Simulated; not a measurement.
# HfB2/AlN/NbN: conductance for both polarities, part 4 of 7

Aim: does the conductance of HfB2/AlN/NbN change when the barrier's polarity is reversed? The lower electrode is HfB2 AlB2(0001), the upper one NbN rock salt(111); the barrier is AlN zinc blende(111) (whole bilayers). In the first transport cell, after relaxation, the nearest pair of electrode and barrier is B–N at 1.61 Å, along the normal, at the lower face and Nb–Al at 3.17 Å, at a slant, at the upper one. All share a net of side 3.15 Å, which strains the lower electrode by +0.0 %, the upper one by +0.8 % and the barrier by +1.2 %, against typed lattice constants near PBE's. The first steps treat the bulk electrodes alone.

PBE DFT, plane waves, PAW files (the session's first sound run).

So far, transmission at the Fermi level (a spin, zone mean): step 5 (T(E) of the junction, polarity N face on the lower …) 0.00277. Also channels of the lower lead: step 5 0.340.

### 6. Conductance on a fine mesh, polarity N face on the lower electrode, gap between the electrodes 12.69 Å

Level of this step: PBE DFT, plane waves, PAW files; ballistic transmission by layer matching between semi-infinite leads.

The conductance needs T(E) within ten thermal energies of the Fermi level, on steps under 1.5 kT, and a finer mesh (30×30), since the current can rest on few wavevectors.

Input file input.yaml:

```yaml
crystal:
  lattice:
    - [3.15, 0.0, 0.0]
    - [-1.575, 2.7279800219, 0.0]
    - [0.0, 0.0, 68.5877624131]
  atoms:
    - { symbol: B, position: [0.33333333, 0.66666667, 0.1020590227] }
    - { symbol: B, position: [0.66666667, 0.33333333, 0.1020590227] }
    - { symbol: Hf, position: [0.0, 0.0, 0.1274664751] }
    - { symbol: B, position: [0.33333333, 0.66666667, 0.1528739276] }
    - { symbol: B, position: [0.66666667, 0.33333333, 0.1528739276] }
    - { symbol: Hf, position: [0.0, 0.0, 0.17828138] }
    - { symbol: B, position: [0.33333333, 0.66666667, 0.2036888324] }
    - { symbol: B, position: [0.66666667, 0.33333333, 0.2036888324] }
    - { symbol: Hf, position: [0.0, 0.0, 0.2290962849] }
    - { symbol: B, position: [0.33333333, 0.66666667, 0.2545037373] }
    - { symbol: B, position: [0.66666667, 0.33333333, 0.2545037373] }
    - { symbol: Hf, position: [0.0, 0.0, 0.2799111897] }
    - { symbol: B, position: [0.33333333, 0.66666667, 0.3053186422] }
    - { symbol: B, position: [0.66666667, 0.33333333, 0.3053186422] }
    - { symbol: Hf, position: [0.0, 0.0, 0.3307260946] }
    - { symbol: B, position: [0.33333333, 0.66666667, 0.356133547] }
    - { symbol: B, position: [0.66666667, 0.33333333, 0.356133547] }
    - { symbol: Hf, position: [0.0, 0.0, 0.3815409995] }
    - { symbol: B, position: [0.33333333, 0.66666667, 0.4069484519] }
    - { symbol: B, position: [0.66666667, 0.33333333, 0.4069484519] }
    - { symbol: Hf, position: [0.0, 0.0, 0.4323559044] }
    - { symbol: B, position: [0.33333333, 0.66666667, 0.4591475842] }
    - { symbol: B, position: [0.66666667, 0.33333333, 0.452477621] }
    - { symbol: "N", position: [0.33333333, 0.66666667, 0.4825993134] }
    - { symbol: Al, position: [0.66666667, 0.33333333, 0.4913218796] }
    - { symbol: "N", position: [0.66666667, 0.33333333, 0.5190241037] }
    - { symbol: Al, position: [0.0, 0.0, 0.5282514087] }
    - { symbol: "N", position: [0.0, 0.0, 0.5559560761] }
    - { symbol: Al, position: [0.33333333, 0.66666667, 0.5651558832] }
    - { symbol: "N", position: [0.33333333, 0.66666667, 0.5928941007] }
    - { symbol: Al, position: [0.66666667, 0.33333333, 0.6029398908] }
    - { symbol: Nb, position: [0.0, 0.0, 0.6408126864] }
    - { symbol: "N", position: [0.33333333, 0.66666667, 0.6581803042] }
    - { symbol: Nb, position: [0.66666667, 0.33333333, 0.6766234329] }
    - { symbol: "N", position: [0.0, 0.0, 0.6950665616] }
    - { symbol: Nb, position: [0.33333333, 0.66666667, 0.7135096903] }
    - { symbol: "N", position: [0.66666667, 0.33333333, 0.731952819] }
    - { symbol: Nb, position: [0.0, 0.0, 0.7503959477] }
    - { symbol: "N", position: [0.33333333, 0.66666667, 0.7688390764] }
    - { symbol: Nb, position: [0.66666667, 0.33333333, 0.7872822051] }
    - { symbol: "N", position: [0.0, 0.0, 0.8057253338] }
    - { symbol: Nb, position: [0.33333333, 0.66666667, 0.8241684625] }
    - { symbol: "N", position: [0.66666667, 0.33333333, 0.8426115912] }
    - { symbol: Nb, position: [0.0, 0.0, 0.8610547199] }
    - { symbol: "N", position: [0.33333333, 0.66666667, 0.8794978486] }
    - { symbol: Nb, position: [0.66666667, 0.33333333, 0.8979409773] }
kpoints:
  mp_grid: { grid: [12, 12, 1] }
scf:
  occupations: { method: fermi_dirac, width: 0.1 }
  max_iter: 150
hamiltonian:
  xc: pbe
output:
  transmission:
    kmesh: [30, 30]
    e_range: [-0.26, 0.27]
    de: 0.0375
    leads: [[9, 12], [38, 40]]
```

Launch:

```console
> dft run input.yaml --threads 4 --pin off --max-ram 12288MiB --backend cpu --events-out ev --progress --plain --runs-dir out
```

Numbers of over 12 decimals in the logs are rounded to 6 here.

What it wrote:

```text
[...]
Crystal: 46 atoms, lattice volume = 589.384 Å³
Basis set: ecut = 420 eV, 11401 PW (Γ)
Bands: 247, of which v1, the nominal top of the filled ones, is band 201 counted from 1 (200 counted from 0)
Symmetry: 6 space group operations
[...]
k-points: 19 of 144 (time reversal used)
[...]
SCF iter   1: F=—  HF=-155377.026868 eV  |F-HF|=—  |Δ(HF+E_count)|=         —  Δρ=9.53e-3  dr2=6.16e1  ethr=1.77e-3  ⟨swp⟩=7.5  Hψ=20966  notcnv=0  defer=102
[...]
SCF iter  11: F=-155376.632053 eV  HF=-155376.632053 eV  |F-HF|=3.20e-8  |Δ(HF+E_count)|=   5.72e-8  Δρ=1.81e-6  dr2=5.15e-8  ethr=2.49e-11  ⟨swp⟩=17.2  Hψ=22092  notcnv=0
SCF 1 converged in 11 iterations: F = -155376.632053 eV  dr2 = 5.15e-8
[...]
transmission: 468 of 4641 steps passed
transmission: 929 of 4641 steps passed
[...]
transmission: 4641 of 4641 steps passed
SCF converged after 11 iterations
Free energy (F): -155376.632053 eV
[...]
Internal energy: -155376.196640 eV  (E = F + TS)
E sigma→0 (E₀):  -155376.414347 eV
Entropy (-TS):   -0.435413 eV (-9.465 meV/atom)
Fermi energy:    13.413908 eV
[...]
--- Band table (eV; the first three rows and the last of 19) ---
  k-point 0: bands = [... 197 lower, 12.9130, 12.9130, 13.3353, 13.3988, 13.3988, 13.4910, 13.5278, 13.5278, ... 42 higher]
  k-point 1: bands = [... 197 lower, 12.8686, 12.9947, 13.0508, 13.1962, 13.2687, 13.3794, 13.5022, 13.5462, ... 42 higher]
  k-point 2: bands = [... 197 lower, 12.7876, 12.8247, 12.8691, 12.9041, 13.1068, 13.2983, 13.4220, 13.5158, ... 42 higher]
  k-point 18: bands = [... 197 lower, 13.1016, 13.1091, 13.4798, 13.6532, 13.6840, 13.7739, 13.7739, 13.9578, ... 42 higher]
--- Transmission ---
  basis      : 73 plane waves across, 51 finite elements along
  points     : 91, standing for a mesh of 30 x 30
  filling    : by the input's occupations and mesh, since the crystals that have channels conduct as metals do. If one of these is a semiconductor, that mesh has misplaced its level
[...]
filled         : 96.2 meV under the level at which it is neutral
    channels       : 3.144444e-1 a spin
    conductance    : 2.9007e14 S/m² at 300 K; may be off by some 0.0 % by where its bands' edges are placed, 20.2 % from the k-mesh, 5.7 % from the distance to neutral
    slowest decay  : 0.0084 /Å at (0.1000, 0.0667)
[...]
filled         : 4.7 meV over the level at which it is neutral
    channels       : 1.808889e0 a spin
[...]
slowest decay  : 0.0065 /Å at (0.2667, 0.1667)
  junction   : crystal 0 to crystal 1, 20.77 to 51.35 Å
    transmission   : 9.837849e-4 a spin
    conductance    : 1.1381e12 S/m² at 300 K (9.2326e11 on every other point, 1.1479e12 on every other energy)
    error estimate : 0.9 % from the energy spacing and 0.0 % from band edges of the leads and from resonances (wavevectors taken as independent; lower de), 45.2 % from the k-mesh, 244.0 % from the steps of its leads' Hamiltonians or their offsets (lay more layers), 224.2 % from the distance to neutral
    resistance     : 8.7661e-1 Ω µm² beyond half of each lead's own
```

The job ended after 5 min (4 threads of Arm Neoverse V1, shared host; peak memory 4.2 GiB).

Numbers from this step:

| Quantity | Value |
| --- | --- |
| transmission at the Fermi level (a spin, zone mean) | 9.84e-4 |
| channels of the lower lead | 0.3144 |
| channels of the upper lead | 1.809 |
| ballistic conductance of the lower lead | 2.90e14 S/m² |
| ballistic conductance of the upper lead | 1.65e15 S/m² |
| junction conductance | 1.14e12 S/m² |
| error estimates by source, in the log's order | 0.9, 0, 45.2, 244, 224.2 % |
| resistance-area product beyond the leads | 0.8766 Ω um² |

One spin. Transmission, zone mean against energy, zero at the Fermi level:

```tsv
energy (eV)	transmission, zone mean
-0.260	9.4e-5
-0.223	1.9e-4
-0.185	2.3e-4
-0.147	3.9e-4
-0.110	6.2e-4
-0.072	6.3e-4
-0.035	7.6e-4
0.003	9.8e-4
0.040	0.00139
0.077	0.00491
0.115	0.00939
0.152	0.00714
0.190	0.00174
0.228	7.6e-4
0.265	5.4e-4
```

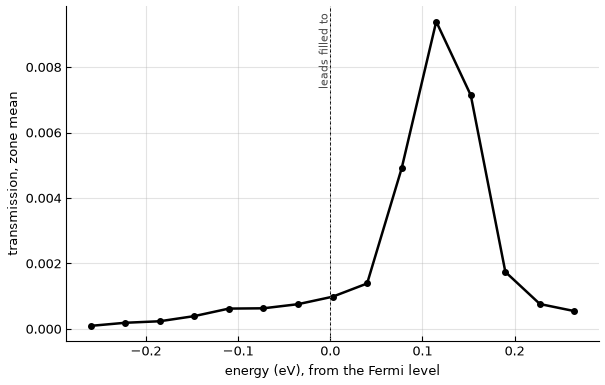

Transmission, zone mean against energy.

One spin. Table of open channels, zone mean by energy, zero at the Fermi level:

```tsv
energy (eV)	lower lead	upper lead
-0.260	0.188	1.82
-0.223	0.208	1.87
-0.185	0.201	1.89
-0.147	0.228	1.91
-0.110	0.268	1.90
-0.072	0.268	1.78
-0.035	0.308	1.83
0.003	0.314	1.81
0.040	0.334	1.87
0.077	0.328	1.82
0.115	0.328	1.87
0.152	0.381	1.87
0.190	0.421	1.89
0.228	0.401	1.96
0.265	0.401	1.92
```

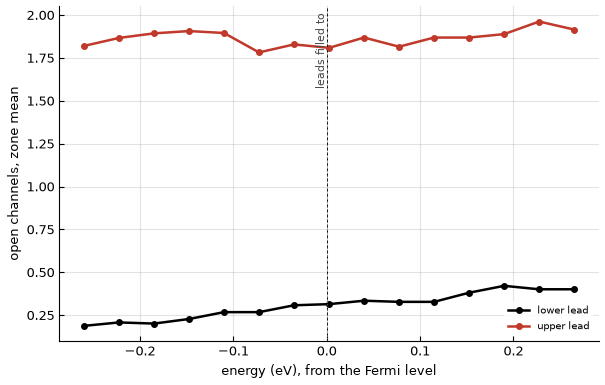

Open channels, zone mean, plotted against energy.

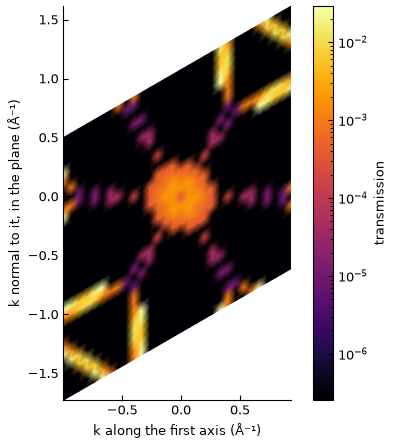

Transmission over k1 and k2. At 0.0025 eV from the Fermi level; zeros and values more than six decades under the largest are shown at that floor.

G = 1.1e12 S/m² (1/G = 0.879 Ω µm²). The largest error estimate is 244 %, from the leads' potential steps. In the worse lead the potential repeats within 81 meV, which the program flags as too much for a lead, so G carries that doubt. By hand, Landauer's formula with T at one energy: G = (e²/h) ΣT / A = 3.874e-5 S × 0.00197 / 8.593 Å² = 8.9e11 S/m², with T summed over both spins. The printed value averages T over the Fermi window and is 1.3 times this.

(Continued in part 5 of 7.)

[Logs are printed without paths, hosts, clocks, repeated set-up lines and the standing remarks that a program may print on its own settings, such as how far it seeks lower states.]

[Hosts, paths, dates, database ids (printed as entryN), source tags and the programs' standing remarks are cut or masked in the printed files.]
